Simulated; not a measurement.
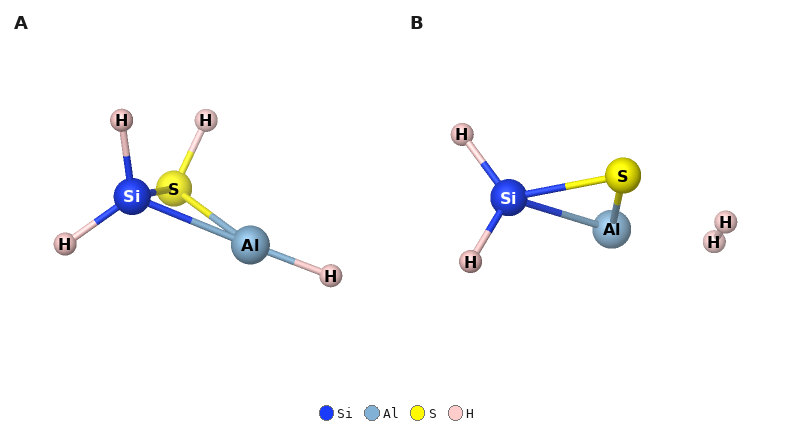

2 stationary structures of one formula. The species has charge +1 and is a spin singlet. Geometries: PBE-D4/def2-SVP. Electronic energies: PBE-D4/def2-SVP, without zero-point energy. No frequency run is at hand to confirm each as a minimum. Each is one conformer, not always the lowest.

Which structure is the most stable?

Answer. A is lowest (C1); B lies 101.5 kJ/mol above it.

Time and hardware: of two timed runs behind this (inputs of 7 atoms), the shorter took 12 s of wall time and the longer 13 s, on 2 threads of Arm Neoverse V2. The hosts were shared, so the times are rough. The program was a development build.
